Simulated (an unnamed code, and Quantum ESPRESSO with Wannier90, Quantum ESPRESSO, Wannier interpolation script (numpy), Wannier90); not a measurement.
# 1T MoBr2 monolayer in the unnamed code and in Quantum ESPRESSO with Wannier90

Aim: run one cell of 1T MoBr2 monolayer through two programs and see how far the Hall conductivities agree, and at what cost.

Main program and level: unnamed code, and Quantum ESPRESSO with Wannier90; PBE, plane waves, spinors with spin–orbit coupling; Wannier interpolation.

**1. The starting structure**

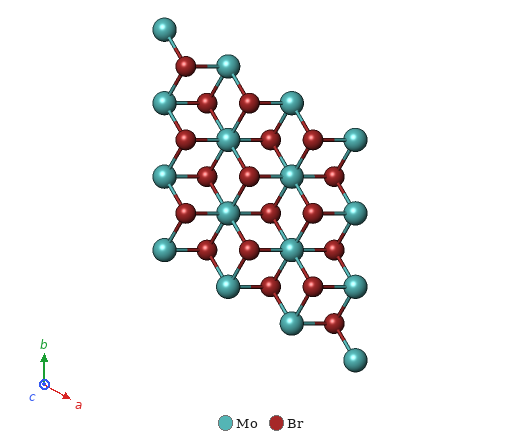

The starting structure, seen from above (molybdenum teal, bromine red). 3×3×1 cells are drawn. Some periodic images of atoms are drawn too.

The cell holds 3 atoms: 1 Mo and 2 Br. Its edges and angles: a = 3.759 Å, b = 3.759 Å, c = 16.160 Å, α = 90.0°, β = 90.0°, γ = 120.0°. own sheet built from covalent radii, 13 A of vacuum; start for a relaxation. Vacuum lies along c.

Coordinates:

```cif
data_structure
_symmetry_space_group_name_H-M 'P 1'
_symmetry_Int_Tables_number 1
_cell_length_a 3.7593
_cell_length_b 3.7593
_cell_length_c 16.1600
_cell_angle_alpha 90.000
_cell_angle_beta 90.000
_cell_angle_gamma 120.000
_cell_volume 197.78
loop_
_atom_site_label
_atom_site_type_symbol
_atom_site_fract_x
_atom_site_fract_y
_atom_site_fract_z
_atom_site_occupancy
Mo1 Mo 0.00000 0.00000 0.50000 1
Br2 Br 0.33333 0.66667 0.59783 1
Br3 Br 0.66667 0.33333 0.40217 1
```

 

**2. Coarse relaxation**

The built sheet is only a guess, so atoms and in-plane cell are relaxed first, cheaply: no spin–orbit coupling and a coarse mesh. The height of the cell is held.

File input.yaml:

```yaml
crystal:
  lattice:
    - [3.75928, 0.0, 0.0]
    - [-1.87964, 3.255632, 0.0]
    - [0.0, 0.0, 16.16]
  atoms:
    - { symbol: Mo, position: [0.0, 0.0, 0.5], spin: 2.0 }
    - { symbol: Br, position: [0.33333333, 0.66666667, 0.59783434] }
    - { symbol: Br, position: [0.66666667, 0.33333333, 0.40216566] }
magnetization:
  spin_polarized: true
kpoints:
  mp_grid: { grid: [5, 5, 1] }
scf:
  occupations: { method: fermi_dirac, width: 0.05 }
  max_iter: 100
  lower_state_search: "off"
hamiltonian:
  xc: pbe
  pseudopotentials: { kind: paw, paw: { folder: soft_1 } }
relax:
  adjacent_minimum: "off"
  f_tol: 0.05
  max_steps: 40
  cell: { fix: [c, alpha, beta] }
```

Launch:

```sh
dft run input.yaml --threads 4 --pin off --max-ram 10240MiB --backend cpu --events-out ev --progress --plain --runs-dir out
```

Numbers of over 12 decimals in the logs are rounded to 6 here.

What it wrote:

```text
Engine: dft, aarch64-unknown-linux-gnu
Pseudopotentials: kind: paw
Pseudopotential: Mo, paw, valence charge 14, recommended cutoff 420 eV (normal), soft_1/Mo.paw
Pseudopotential: Br, paw, valence charge 7, recommended cutoff 420 eV (normal), soft_1/Br.paw
Functional definition: PBE
  parameter kappa = 0.804
  parameter beta = 0.066725
[...]
F+E_penalty+E_count = -10522.54858060 eV   max|allowed force component| = 5.789e-3 eV/Å   (the final SCF, on the basis selected at the relaxed cell)
  cell:  # Å, volume = 194.8946 Å³
    - [3.731761, 0, 0]
    - [-1.865881, 3.231800, 0]
    - [0, 0, 16.16]
  atoms:
    - { symbol: Mo, position: [0, 0, 0.5] }
    - { symbol: Br, position: [0.333333, 0.666667, 0.594645] }
    - { symbol: Br, position: [0.666667, 0.333333, 0.405355] }
[key lines of the parts left out:]
SCF converged after 5 iterations
Magnetization: 1.9997 μB (14.9998 up, 13.0002 down)
Free energy (F): -10522.548581 eV
Fermi energy:    1.204180 eV
P = ⅓ Tr σ = 0.0054 GPa (0.054 kbar)
```

Elapsed: 3.7 s, on 4 threads of Arm Neoverse V2, shared host; peak memory 0.44 GiB.

Step by step:

| step | energy less that of the first step (eV) | largest force component (eV/Å) | pressure (GPa) | volume (Å³) |
| --- | --- | --- | --- | --- |
| 1 | 0.0000 | 0.4422 | -1.06 | 197.78 |
| 2 | 0.0118 | 0.6010 | 1.22 | 195.08 |
| 3 | -0.0324 | 0.0435 | -0.12 | 195.44 |
| 4 | -0.0328 | 0.0057 | 0.01 | 194.89 |
| 5* | -0.0327 | 0.0058 | 0.01 | 194.89 |

Relaxation steps marked * repeat the geometry before them on a plane-wave basis chosen anew for their cell, so energy and pressure can jump there. Relaxation step 2 was tried and not accepted.

The run keeps the 12 symmetry operations that it works with, so distortions that break them were not tested.

| cell as run | before | after | change |
| --- | --- | --- | --- |
| a (Å) | 3.759 | 3.732 | -0.7 % |
| b (Å) | 3.759 | 3.732 | -0.7 % |

The atoms that moved most (Å, along periodic axes as changes of fractional coordinates times the final cell, across vacuum about the mean position):

```csv
atom,dx,dy,dz,length
Br3,0.000,0.000,0.052,0.052
Br2,0.000,0.000,-0.052,0.052
```

The relaxed structure:

```xyz
3
Lattice="3.7318 0.0000 0.0000 -1.8659 3.2318 0.0000 0.0000 0.0000 16.1600" Properties=species:S:1:pos:R:3
Mo    0.0000    0.0000    8.0800
Br    0.0000    2.1545    9.6095
Br    1.8659    1.0773    6.5505
```

**3. Relaxation**

A finer mesh and a tighter force limit finish the relaxation; a new start also renews the basis for the changed cell.

input.yaml, the sections that differ from step 2:

```yaml
crystal:
  lattice:
    - [3.7317613087, 0.0, 0.0]
    - [-1.8658806544, 3.2318000942, 0.0]
    - [0.0, 0.0, 16.16]
  atoms:
    - { symbol: Mo, position: [0.0, 0.0, 0.5], spin: 2.0 }
    - { symbol: Br, position: [0.3333333333, 0.6666666667, 0.5946448037] }
    - { symbol: Br, position: [0.6666666667, 0.3333333333, 0.4053551963] }
kpoints:
  mp_grid: { grid: [7, 7, 1] }
relax:
  adjacent_minimum: "off"
  f_tol: 0.01
  max_steps: 60
  cell: { fix: [c, alpha, beta] }
# magnetization, scf, hamiltonian: as in step 2
```

What it wrote:

```text
[...]
Crystal: 3 atoms, lattice volume = 194.895 Å³
Basis set: ecut = 420 eV, 3847 PW (Γ), exchange–correlation on 50×50×240 points (8 copies of the dense FFT grid, shifted against one another)
Bands: 19, of which v1, the nominal top of the filled ones, is band 14 counted from 1 (13 counted from 0)
Symmetry: 12 space group operations
[...]
P = ⅓ Tr σ = -0.0215 GPa (-0.215 kbar)
--- Relaxed structure (3 steps of the walk, 3 accepted, 1 SCFs on fresh bases) ---
[...]
cell:  # Å, volume = 193.4705 Å³
    - [3.718103, 2.8761788842386607e-11, 0]
    - [-1.859051, 3.219971, 0]
    - [0, 0, 16.16]
  atoms:
    - { symbol: Mo, position: [0, 0, 0.5] }
    - { symbol: Br, position: [0.333333, 0.666667, 0.595457] }
    - { symbol: Br, position: [0.666667, 0.333333, 0.404543] }
[key lines of the parts left out:]
SCF converged after 6 iterations
Magnetization: 1.9995 μB (14.9997 up, 13.0003 down)
Free energy (F): -10522.573577 eV
Fermi energy:    1.220818 eV
```

Wall time 3.7 s (4 threads); peak memory 0.44 GiB; 13 s of CPU time.

Step by step:

```csv
step,energy less that of the first step (eV),largest force component (eV/Å),pressure (GPa),volume (Å³)
1,0.0000,0.0258,-0.01,194.89
2,-0.0005,0.0223,-0.07,193.90
3,-0.0006,0.0059,-0.02,193.47
4*,-0.0006,0.0058,-0.02,193.47
```

Relaxation steps marked * repeat the geometry before them on a plane-wave basis chosen anew for their cell, so energy and pressure can jump there.

The run keeps the 12 symmetry operations that it works with, so distortions that break them were not tested.

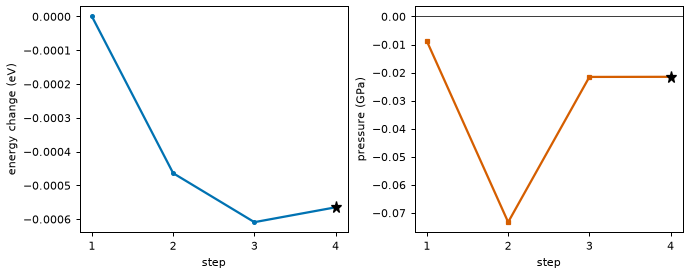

Energy and pressure along the relaxation. Stars mark steps on a basis chosen anew.

```
cell as run  before  after  change
      a (Å)   3.732  3.718  -0.4 %
      b (Å)   3.732  3.718  -0.4 %
```

The atoms that moved most (Å, along periodic axes as changes of fractional coordinates times the final cell, across vacuum about the mean position):

```
atom     dx     dy      dz  length
 Br3  0.000  0.000  -0.013   0.013
 Br2  0.000  0.000   0.013   0.013
```

The relaxed structure:

```cif
data_structure
_symmetry_space_group_name_H-M 'P 1'
_symmetry_Int_Tables_number 1
_cell_length_a 3.7181
_cell_length_b 3.7181
_cell_length_c 16.1600
_cell_angle_alpha 90.000
_cell_angle_beta 90.000
_cell_angle_gamma 120.000
_cell_volume 193.47
loop_
_atom_site_label
_atom_site_type_symbol
_atom_site_fract_x
_atom_site_fract_y
_atom_site_fract_z
_atom_site_occupancy
Mo1 Mo 0.00000 0.00000 0.50000 1
Br2 Br 0.33333 0.66667 0.59546 1
Br3 Br 0.66667 0.33333 0.40454 1
```

The relaxations use PAW potentials, the runs below norm-conserving ones.

**4. The state with spin–orbit coupling, the unnamed code**

Without spin–orbit coupling the anomalous Hall conductivity of a collinear magnet vanishes, so the run uses two-component states. It also sets the energy scale for the windows of the Wannier step. With the coupling on, the direction of the moments lowers the symmetry and decides which components may be finite. A path through the zone is solved too, as a test for the model.

Starting order: parallel moments, majority spin along (0.00, 0.00, 1.00).

File input.yaml:

```yaml
crystal:
  lattice:
    - [3.7181027072, 0.0, 0.0]
    - [-1.8590513536, 3.2199713983, 0.0]
    - [0.0, 0.0, 16.16]
  atoms:
    - { symbol: Mo, position: [0.0, 0.0, 0.5], spin: 2.0, spin_axis: [0.0, 0.0, 1.0] }
    - { symbol: Br, position: [0.3333333333, 0.6666666667, 0.5954574018] }
    - { symbol: Br, position: [0.6666666667, 0.3333333333, 0.4045425982] }
kpoints:
  mp_grid: { grid: [7, 7, 1] }
  band_path:
    path:
      - [0.0, 0.0, 0.0]
      - [0.5, 0.0, 0.0]
      - [0.3333333333, 0.3333333333, 0.0]
      - [0.0, 0.0, 0.0]
    npoints: 15
scf:
  occupations: { method: fermi_dirac, width: 0.05 }
  n_extra_bands: 10
  max_iter: 120
  lower_state_search: "off"
hamiltonian:
  xc: pbe
  pseudopotentials: { kind: nc_fr }
magnetization:
  noncollinear: true
  spin_orbit: true
basis:
  ecutwfc: 870.0
output:
  write_bands: true
  eigenvalues: true
checkpoint:
  write: ck
```

What it wrote:

```text
Warning: basis.ecutwfc = 870 eV is below the records' recommended 1088.45545 eV, and the density's cutoff is lower with it unless basis.ecutrho_ratio is high enough to keep the records' density cutoff: compare with a run at a higher cutoff
[...]
Crystal: 3 atoms, lattice volume = 193.470 Å³
Basis set: ecut = 870 eV, 11231 PW (Γ)
[...]
k-point 0: bands = [... 24 lower, -0.3095, -0.3003, -0.0127, 0.9818, 0.9920, 1.3210, 2.2832, 2.4158, ... 6 higher]
  k-point 1: bands = [... 24 lower, -0.3515, 0.0407, 0.2788, 0.8976, 1.3508, 1.5851, 1.9283, 2.3202, ... 6 higher]
  k-point 2: bands = [... 24 lower, -0.6419, 0.4725, 0.5291, 0.6986, 1.9469, 2.0820, 2.1518, 2.4138, ... 6 higher]
  k-point 7: bands = [... 24 lower, 0.0861, 0.4229, 0.7427, 1.5462, 1.7062, 2.2688, 2.3180, 2.8034, ... 6 higher]
[key lines of the parts left out:]
SCF converged after 13 iterations
Magnetization: |M| = 1.9935 μB,  M = (+0.0000, +0.0000, +1.9935) μB
Free energy (F): -2768.704188 eV
Fermi energy:    1.266514 eV
```

Run time: 46 s. Hardware: 4 threads; peak memory 1.7 GiB; 3 min of CPU time.

Numbers from this step:

| Item | Value |
| --- | --- |
| Fermi energy | 1.267 eV |
| magnetization | 1.994 μB |

The run ends ferromagnetic, in the typed pattern.

The cutoff lies under the one recommended for these potentials, to save time; total energies need not be converged at it.

**5. Topological invariants**

The run restarts from the converged density, follows the filled states over planes of the zone, and reads parities where the symmetry of the state allows it.

input.yaml, the sections that differ from step 4:

```yaml
kpoints:
  mp_grid: { grid: [7, 7, 1] }
checkpoint:
  read: ck
output:
  topological_invariants: true
# crystal, scf, hamiltonian, magnetization, basis: as in step 4
```

What it wrote:

```text
[...]
Crystal: 3 atoms, lattice volume = 193.470 Å³
Basis set: ecut = 870 eV, 11231 PW (Γ)
Bands: 38, of which v1, the nominal top of the filled ones, is band 28 counted from 1 (27 counted from 0)
Symmetry: 6 space group operations + 6 with time reversal
[...]
k-points: 8 of 49 (time reversal used)
[...]
smallest direct gap kept (no minimum is searched for): 0.0102 eV, known to 1.8e-4 eV, at k = (0.0000, 0.0000, 0.0000) in reciprocal vectors
  plane       C
  k3 = 0      –   in a cell that reaches it, or an image of one, bands 28 and 29 are not found separated: smallest gap kept 0.0102 eV, known to 1.8e-4 eV, at k = (0.0000, 0.0000, 0.0000) in reciprocal vectors
[key lines of the parts left out:]
Converged-ψ floor refinement (derivative, response, wavefunction or occupation consumer): ⟨swp⟩=8.9  Hψ=1217  notcnv=0
SCF converged after 3 iterations
Magnetization: |M| = 1.9935 μB,  M = (+0.0000, +0.0000, +1.9935) μB
Free energy (F): -2768.704188 eV
Fermi energy:    1.266513 eV
```

Run time: 40 s. Hardware: 4 threads; peak memory 3.3 GiB; 2.5 min of CPU time.

Planes of the zone:

```csv
normal,place,result
b3,centre,bands touch or are unresolved
```

The lowest 28 bands and the next ones touch, or come too close for this mesh to tell, so no index of the whole zone is read.

**6. Overlaps and projections**

Hall sums need up to millions of k-points, far too many to solve directly. Wannier functions carry the Hamiltonian from a coarse mesh to any point. States in the frozen window are kept exactly on the mesh, and the wide outer window gives the s and p orbitals states to project on.

Trial orbitals: Mo 5s, Mo 4d, Br 4s and Br 4p (28 spinor functions). The windows are counted from the Fermi energy of the run before: outer to 10.4 eV above it, frozen to 1.9 eV.

Changes to input.yaml since step 5:

```diff
@@ -26,3 +26,12 @@
   read: ck
+  post_process_only: true
 output:
-  topological_invariants: true
+  wannier:
+    kmesh: [4, 4, 1]
+    projections:
+      - { species: Mo, l: s, shell: 5 }
+      - { species: Mo, l: d, shell: 4 }
+      - { species: Br, l: s, shell: 4 }
+      - { species: Br, l: p, shell: 4 }
+    seedname: w
+    disentanglement: { window: [-16.36, 11.63], frozen_window: [-16.36, 3.16] }
```

What it wrote:

```text
[...]
Crystal: 3 atoms, lattice volume = 193.470 Å³
Basis set: ecut = 870 eV, 11231 PW (Γ)
Bands: 38, of which v1, the nominal top of the filled ones, is band 28 counted from 1 (27 counted from 0)
Symmetry: 6 space group operations + 6 with time reversal
[...]
k-points: 8 of 49 (time reversal used)
Projection manifold: j_resolved (fully-relativistic pseudo-atomic orbitals)
[...]
--- Band table (eV; the first three rows and the last of 8) ---
  k-point 0: bands = [... 24 lower, -0.3095, -0.3003, -0.0127, 0.9818, 0.9920, 1.3210, 2.2832, 2.4158, ... 6 higher]
  k-point 1: bands = [... 24 lower, -0.3515, 0.0407, 0.2788, 0.8976, 1.3508, 1.5851, 1.9283, 2.3202, ... 6 higher]
  k-point 2: bands = [... 24 lower, -0.6419, 0.4725, 0.5291, 0.6986, 1.9469, 2.0820, 2.1518, 2.4138, ... 6 higher]
  k-point 7: bands = [... 24 lower, 0.0861, 0.4229, 0.7427, 1.5462, 1.7062, 2.2688, 2.3180, 2.8034, ... 6 higher]
[key lines of the parts left out:]
Magnetization: |M| = 1.9935 μB,  M = (+0.0000, +0.0000, +1.9935) μB
Free energy (F): -2768.704188 eV
Fermi energy:    1.266514 eV
```

Elapsed: 67 s, on 4 threads; peak memory 2 GiB; 4.4 min of CPU time.

The run warns that some states missed the solver's threshold; the test on the path below shows whether that reached the model.

The run wrote the overlaps, projections and energies for the next step.

(Continued in part 2 of 3.)

[Logs and program files are shortened in this print: banners, set-up blocks, solver, clock and traceback lines can be left out without a mark of their own.]

[Logs are printed without paths, hosts, clocks, repeated set-up lines and the standing remarks that a program may print on its own settings, such as how far it seeks lower states.]

[Hosts, paths, dates, database ids (printed as entryN), source tags and the programs' standing remarks are cut or masked in the printed files.]

[Where a cell is said to come from a database of computed structures, the database is the Materials Project.]

[Lattice constants of own cells that a recipe calls measured were typed without a cited source.]

[This study's Quantum ESPRESSO runs used version 7.5.]
